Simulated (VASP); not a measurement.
# Nb3Sb with r2SCAN: from relaxation to properties

Wanted: the relaxed cell of Nb3Sb and its properties. The steps: relaxing cell and atoms (r2SCAN), density, ELF and potential (r2SCAN), band structure (r2SCAN), total and projected DOS (r2SCAN), band structure (r2SCAN + SOC), electric field gradients (r2SCAN) and zone-centre phonons (r2SCAN). The start is a cell from a database of measured crystal structures.

Program: VASP 6.6.1. Level of theory: r2SCAN; plane waves and PAW (Nb_sv, Sb), in the first sound run; inputs show where later runs differ. Results are calculated unless marked as measured.

### 1. Starting point

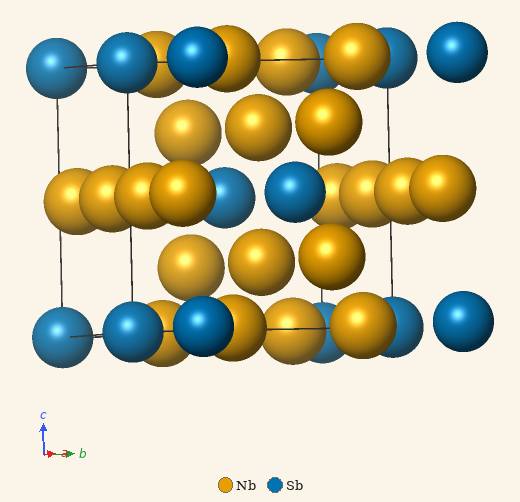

Start, viewed slightly off an axis; niobium orange, antimony blue. 2×1×1 cells are drawn. Some periodic images of atoms are drawn too.

Coordinates:

```xyz
8
Lattice="5.2643 0.0000 0.0000 0.0000 5.2643 0.0000 0.0000 0.0000 5.2643" Properties=species:S:1:pos:R:3 pbc="T T T"
Nb    1.3161    0.0000    2.6322
Nb    2.6322    3.9482    0.0000
Nb    3.9482    0.0000    2.6322
Nb    2.6322    1.3161    0.0000
Nb    0.0000    2.6322    3.9482
Nb    0.0000    2.6322    1.3161
Sb    0.0000    0.0000    0.0000
Sb    2.6322    2.6322    2.6322
```

### 2. Relaxing cell and atoms (r2SCAN)

Properties are meant for the cell that this level of theory prefers, so cell and atoms are relaxed first (ISIF = 3) until forces and stress are small; EDIFFG sets the threshold. r2SCAN adds the kinetic-energy density, costs more than a GGA and is run with LASPH.

File INCAR:

```
SYSTEM = Nb3Sb
PREC = Accurate
ENCUT = 400
EDIFF = 1E-06
NELM = 100
ISMEAR = 1
SIGMA = 0.2
LREAL = .FALSE.
ALGO = Normal
METAGGA = R2SCAN
LASPH = .TRUE.
NBANDS = 54
LORBIT = 11
LWAVE = .FALSE.
LCHARG = .FALSE.
KPAR = 4
IBRION = 2
NSW = 60
ISIF = 3
EDIFFG = -0.01
```

File POSCAR:

```
Nb3Sb
1.0
    5.2643000000      0.0000000000      0.0000000000
    0.0000000000      5.2643000000      0.0000000000
    0.0000000000      0.0000000000      5.2643000000
Nb Sb
6 2
Direct
    0.2500000000      0.0000000000      0.5000000000
    0.5000000000      0.7500000000      0.0000000000
    0.7500000000      0.0000000000      0.5000000000
    0.5000000000      0.2500000000      0.0000000000
    0.0000000000      0.5000000000      0.7500000000
    0.0000000000      0.5000000000      0.2500000000
    0.0000000000      0.0000000000      0.0000000000
    0.5000000000      0.5000000000      0.5000000000
```

File KPOINTS:

```
Automatic mesh
0
Gamma
4 4 4
0 0 0
```

The projector-augmented-wave data sets are Nb_sv and Sb (PBE family, release 64).

Command:

```console
$ mpirun -np 4 vasp_std
```

The program printed:

```text
[banner, memory and clock lines left out]
running    4 mpi-ranks, on    1 nodes
 distrk:  each k-point on    1 cores,    4 groups
 distr:  one band on    1 cores,    1 groups

 POSCAR found type information on POSCAR NbSb
 POSCAR found :  2 types and       8 ions
|                                                                             |
|               ----> ADVICE to this user running VASP <----                  |
|                                                                             |
|     You enforced a specific xc type in the INCAR file but a different       |
|     [... a line on the potential file left out ...]
|     I HOPE YOU KNOW WHAT YOU ARE DOING!                                     |
|                                                                             |

 LDA part: xc-table for (None), standard interpolation
 POSCAR, INCAR and KPOINTS ok, starting setup
 FFT: planning ... GRIDC
 FFT: planning ... GRID_SOFT
 FFT: planning ... GRID
 WAVECAR not read
 entering main loop
       N       E                     dE             d eps       ncg     rms          rms(c)
DAV:   1     0.815411320388E+03    0.81541E+03   -0.41972E+04  1112   0.141E+03
DAV:   2    -0.148041571044E+03   -0.96345E+03   -0.94416E+03  1330   0.577E+02
DAV:   3    -0.234010538641E+03   -0.85969E+02   -0.83628E+02  1784   0.121E+02
DAV:   4    -0.242393473365E+03   -0.83829E+01   -0.83170E+01  1898   0.350E+01
DAV:   5    -0.243027956947E+03   -0.63448E+00   -0.63304E+00  1832   0.901E+00    0.262E+01
DAV:   6    -0.203223458589E+03    0.39804E+02   -0.20934E+01  1608   0.296E+01    0.554E+00
DAV:   7    -0.203258776822E+03   -0.35318E-01   -0.11100E+00  1512   0.590E+00    0.291E+00
DAV:   8    -0.203324473354E+03   -0.65697E-01   -0.38942E-01  1720   0.351E+00    0.140E+00
DAV:   9    -0.203330632434E+03   -0.61591E-02   -0.67633E-02  1752   0.135E+00    0.496E-01
DAV:  10    -0.203333449572E+03   -0.28171E-02   -0.74564E-03  1536   0.509E-01    0.252E-01
DAV:  11    -0.203333349050E+03    0.10052E-03   -0.31692E-03  1536   0.324E-01    0.398E-02
DAV:  12    -0.203333349348E+03   -0.29803E-06   -0.30105E-04  1592   0.104E-01    0.200E-02
DAV:  13    -0.203333339656E+03    0.96916E-05   -0.32574E-05  1824   0.246E-02    0.644E-03
DAV:  14    -0.203333338746E+03    0.91000E-06   -0.19614E-06  1024   0.721E-03
   1 F= -.20333334E+03 E0= -.20333871E+03  d E =-.203333E+03
 curvature:   0.00 expect dE= 0.000E+00 dE for cont linesearch  0.000E+00
 trial: gam= 0.00000 g(F)=  0.451E-49 g(S)=  0.175E-01 ort = 0.000E+00 (trialstep = 0.100E+01)
 search vector abs. value=  0.175E-01
 bond charge predicted
       N       E                     dE             d eps       ncg     rms          rms(c)
DAV:   1    -0.203505669071E+03   -0.17233E+00   -0.79029E+00  1184   0.218E+01    0.326E+00
DAV:   2    -0.203368494323E+03    0.13717E+00   -0.79365E-01  1512   0.563E+00    0.158E+00
DAV:   3    -0.203320268394E+03    0.48226E-01   -0.24648E-01  1692   0.271E+00    0.626E-01
DAV:   4    -0.203322095696E+03   -0.18273E-02   -0.31843E-02  1544   0.638E-01    0.240E-01
DAV:   5    -0.203323624992E+03   -0.15293E-02   -0.10001E-02  1762   0.432E-01    0.217E-01
DAV:   6    -0.203324652872E+03   -0.10279E-02   -0.24839E-03  1928   0.163E-01    0.651E-02
DAV:   7    -0.203324693644E+03   -0.40772E-04   -0.34977E-04  1816   0.744E-02    0.129E-02
DAV:   8    -0.203324703360E+03   -0.97152E-05   -0.65694E-05  1496   0.286E-02    0.852E-03
DAV:   9    -0.203324702540E+03    0.81909E-06   -0.33473E-06  1088   0.825E-03
   2 F= -.20332470E+03 E0= -.20333082E+03  d E =0.863621E-02
 trial-energy change:    0.008636  1 .order    0.008370   -0.017488    0.034229
 step:   0.3313(harm=  0.3381)  dis= 0.00000  next Energy=  -203.336226 (dE=-0.289E-02)
 bond charge predicted
       N       E                     dE             d eps       ncg     rms          rms(c)
DAV:   1    -0.203417552392E+03   -0.92849E-01   -0.35258E+00  1142   0.146E+01    0.225E+00
DAV:   2    -0.203355426212E+03    0.62126E-01   -0.33950E-01  1466   0.376E+00    0.104E+00
DAV:   3    -0.203333871007E+03    0.21555E-01   -0.11138E-01  1678   0.185E+00    0.454E-01
DAV:   4    -0.203334853780E+03   -0.98277E-03   -0.15549E-02  1540   0.470E-01    0.172E-01
DAV:   5    -0.203335553199E+03   -0.69942E-03   -0.43690E-03  1762   0.287E-01    0.139E-01
DAV:   6    -0.203336150241E+03   -0.59704E-03   -0.11022E-03  1936   0.119E-01    0.564E-02
DAV:   7    -0.203336238296E+03   -0.88055E-04   -0.17224E-04  1826   0.519E-02    0.827E-03
DAV:   8    -0.203336234035E+03    0.42608E-05   -0.27007E-05  1282   0.193E-02    0.705E-03
DAV:   9    -0.203336234846E+03   -0.81096E-06   -0.15929E-06   842   0.650E-03
   3 F= -.20333623E+03 E0= -.20334187E+03  d E =-.289610E-02
 curvature:  -0.17 expect dE=-0.353E-07 dE for cont linesearch -0.353E-07
 trial: gam= 0.00000 g(F)=  0.206E-49 g(S)=  0.209E-06 ort =-0.605E-04 (trialstep = 0.866E+00)
 search vector abs. value=  0.209E-06
 reached required accuracy - stopping structural energy minimisation
```

Run time: 3 min. Hardware: 4 MPI ranks of AMD EPYC 7R13 (Zen 3), shared host; peak memory 0.89 GiB; 11 min of CPU time.

The logs omit lines about the potential files and the build; timing stands in the text.

From OUTCAR (step 2):

```text
ion  position               nearest neighbor table
   1  0.250  0.000  0.500-   3 2.63   3 2.63   8 2.94   7 2.94   8 2.94   7 2.94
   2  0.500  0.750  0.000-   4 2.63   4 2.63   8 2.94   8 2.94   7 2.94   7 2.94
   3  0.750  0.000  0.500-   1 2.63   1 2.63   8 2.94   7 2.94   8 2.94   7 2.94
   4  0.500  0.250  0.000-   2 2.63   2 2.63   8 2.94   8 2.94   7 2.94   7 2.94
   5  0.000  0.500  0.750-   6 2.63   6 2.63   8 2.94   7 2.94   7 2.94   8 2.94
   6  0.000  0.500  0.250-   5 2.63   5 2.63   8 2.94   7 2.94   7 2.94   8 2.94
   7  0.000  0.000  0.000-   1 2.94   2 2.94   3 2.94   4 2.94   5 2.94   6 2.94   1 2.94   3 2.94
                             5 2.94   6 2.94   2 2.94   4 2.94
   8  0.500  0.500  0.500-   1 2.94   2 2.94   3 2.94   4 2.94   5 2.94   6 2.94   2 2.94   4 2.94
                             1 2.94   3 2.94   5 2.94   6 2.94

  LATTYP: Found a simple cubic cell.
 ALAT       =     5.2643000000

 Subroutine GETGRP returns: Found 48 space group operations
 (whereof 24 operations were pure point group operations)

The static configuration has the point symmetry T_h .
 The point group associated with its full space group is O_h .

 Found     10 irreducible k-points:

   k-points           NKPTS =     10   k-points in BZ     NKDIM =     10   number of bands    NBANDS=     54

   dimension x,y,z NGX =    36 NGY =   36 NGZ =   36
   dimension x,y,z NGXF=    72 NGYF=   72 NGZF=   72

   ENCUT  =  400.0 eV  29.40 Ry    5.42 a.u.   8.58  8.58  8.58*2*pi/ulx,y,z

   NELECT =      88.0000    total number of electrons

 k-points in reciprocal lattice and weights: Automatic mesh
   0.00000000  0.00000000  0.00000000       0.016
   0.25000000  0.00000000  0.00000000       0.094
   0.50000000  0.00000000  0.00000000       0.047
   0.25000000  0.25000000  0.00000000       0.188
   0.50000000  0.25000000  0.00000000       0.188
   0.50000000  0.50000000  0.00000000       0.047
   0.25000000  0.25000000  0.25000000       0.125
   0.50000000  0.25000000  0.25000000       0.188
   0.50000000  0.50000000  0.25000000       0.094
   0.50000000  0.50000000  0.50000000       0.016

 average (electrostatic) potential at core
       1 -81.6670       2 -81.6670       3 -81.6670       4 -81.6670       5 -81.6670
       6 -81.6670       7 -85.8998       8 -85.8998

 E-fermi :  11.7780

 k-point     1 :       0.0000    0.0000    0.0000
  band No.  band energies     occupation
    ...
     40      10.8772      2.00000
     41      10.8772      2.00000
     42      10.8772      2.00000
     43      11.5923      2.03195
     44      11.5923      2.03195
     45      12.9512     -0.00000
     46      14.2913     -0.00000
     47      14.2913     -0.00000
     48      14.2913     -0.00000
     49      15.1860     -0.00000
    ...

 k-point     2 :       0.2500    0.0000    0.0000
  band No.  band energies     occupation
    ...
     40      10.8164      2.00000
     41      10.8164      2.00000
     42      10.8354      2.00000
     43      11.5875      2.03888
     44      11.6185      1.97881
     45      13.2488     -0.00000
     46      13.9577     -0.00000
     47      14.0256     -0.00000
     48      14.0256     -0.00000
     49      14.8194     -0.00000
    ...

 k-point     3 :       0.5000    0.0000    0.0000
  band No.  band energies     occupation
    ...
     40      10.4230      2.00000
     41      10.6228      2.00000
     42      10.6228      2.00000
     43      11.1538      2.00009
     44      11.1538      2.00009
     45      13.2253     -0.00000
     46      13.2253     -0.00000
     47      14.0007     -0.00000
     48      14.0007     -0.00000
     49      14.3892     -0.00000
    ...

  Total       -0.0033986     -0.0033986     -0.0033986      0.0000000      0.0000000      0.0000000
  in kB       -0.0371053     -0.0371053     -0.0371053      0.0000000      0.0000000      0.0000000
  external PRESSURE =      -0.0371053 kB  Pullay stress =       0.0000000 kB

  energy-cutoff  :      400.00
  volume of cell :      146.75
      direct lattice vectors                 reciprocal lattice vectors
     5.274641082  0.000000000 -0.000000000     0.189586359 -0.000000000  0.000000000
     0.000000000  5.274641082  0.000000000    -0.000000000  0.189586359 -0.000000000
    -0.000000000  0.000000000  5.274641082     0.000000000 -0.000000000  0.189586359

 POSITION                                       TOTAL-FORCE (eV/Angst)
 -----------------------------------------------------------------------------------
      1.31866      0.00000      2.63732         0.000000      0.000000      0.000000
      2.63732      3.95598      0.00000        -0.000000     -0.000000     -0.000000
      3.95598      0.00000      2.63732        -0.000000      0.000000     -0.000000
      2.63732      1.31866     -0.00000         0.000000      0.000000     -0.000000
      0.00000      2.63732      3.95598         0.000000      0.000000     -0.000000
      0.00000      2.63732      1.31866        -0.000000     -0.000000      0.000000
      0.00000      0.00000      0.00000        -0.000000     -0.000000      0.000000
      2.63732      2.63732      2.63732        -0.000000     -0.000000      0.000000
 -----------------------------------------------------------------------------------
    total drift:                                0.000000      0.000000     -0.000000

  FREE ENERGIE OF THE ION-ELECTRON SYSTEM (eV)
  ---------------------------------------------------
  free  energy   TOTEN  =      -203.3362348462 eV

  energy  without entropy=     -203.3531270359  energy(sigma->0) =     -203.34186558

 reached required accuracy - stopping structural energy minimisation

 total charge
# of ion       s       p       d       tot
------------------------------------------
    1        2.173   6.006   2.533  10.712
    2        2.173   6.006   2.533  10.712
    3        2.173   6.006   2.533  10.712
    4        2.173   6.006   2.533  10.712
    5        2.173   6.006   2.533  10.712
    6        2.173   6.006   2.533  10.712
    7        1.038   1.386   0.111   2.536
    8        1.038   1.386   0.111   2.536
--------------------------------------------------
tot         15.116  38.806  15.422  69.344

[... 3 further parts left out ...]
```

The k-mesh is coarse for a metal. The PAW data sets were made with PBE, which is usual practice but a small mismatch for other functionals. The run keeps the 48 symmetry operations of its start, so it cannot find a distortion of lower symmetry.

Relaxation path:

```csv
step,energy less that of the first step (eV),largest force (eV/Å),pressure (GPa),volume (Å³)
1,0.0000,0.0000,1.08,145.89
2,0.0086,0.0000,-2.08,148.50
3,-0.0029,0.0000,0.00,146.75
```

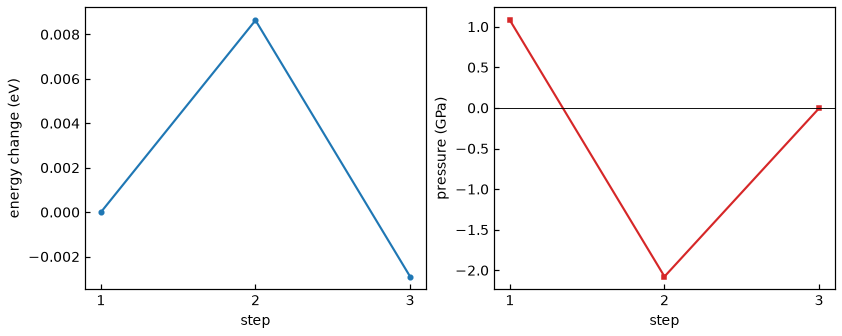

Energy and pressure along the relaxation.

| conventional cell, symmetrised | before | after | change |
| --- | --- | --- | --- |
| a (Å) | 5.264 | 5.275 | +0.2 % |
| b (Å) | 5.264 | 5.275 | +0.2 % |
| c (Å) | 5.264 | 5.275 | +0.2 % |
| volume (Å³/atom) | 18.24 | 18.34 | +0.6 % |

The relaxed structure:

```xyz
8
Lattice="5.2746 0.0000 0.0000 0.0000 5.2746 0.0000 0.0000 0.0000 5.2746" Properties=species:S:1:pos:R:3 pbc="T T T"
Nb    1.3187    0.0000    2.6373
Nb    2.6373    3.9560    0.0000
Nb    3.9560    0.0000    2.6373
Nb    2.6373    1.3187    0.0000
Nb    0.0000    2.6373    3.9560
Nb    0.0000    2.6373    1.3187
Sb    0.0000    0.0000    0.0000
Sb    2.6373    2.6373    2.6373
```

This step gave:

| Quantity | Value |
| --- | --- |
| electrons | 88 |
| bands | 54 |
| irreducible k-points | 10 |
| symmetry operations | 48 |
| free energy (TOTEN) | -203.3362 eV |
| energy at zero smearing | -203.3419 eV |
| Fermi energy | 11.78 eV |
| pressure | -0.003711 GPa |
| metallic | yes |
| SCF cycles over all ionic steps | 32 |

It ends with forces that vanish by symmetry and a pressure of 0.00 GPa. The volume lies +0.6 % from that of the database's start.

[end of part 1 of 5]

[Lines on the potential files, build, host, timing and source positions are cut from VASP's logs without a mark.]

[Logs are printed without paths, hosts, clocks, repeated set-up lines and the standing remarks that a program may print on its own settings, such as how far it seeks lower states.]

[Hosts, paths, dates, database ids (printed as entryN), source tags and the programs' standing remarks are cut or masked in the printed files.]

[A measured line is paired with the nearest computed mode of its activity, which favours agreement.]

[In band tables of VASP the shares of atoms and orbitals are scaled to a sum of 1 inside the atoms' spheres.]
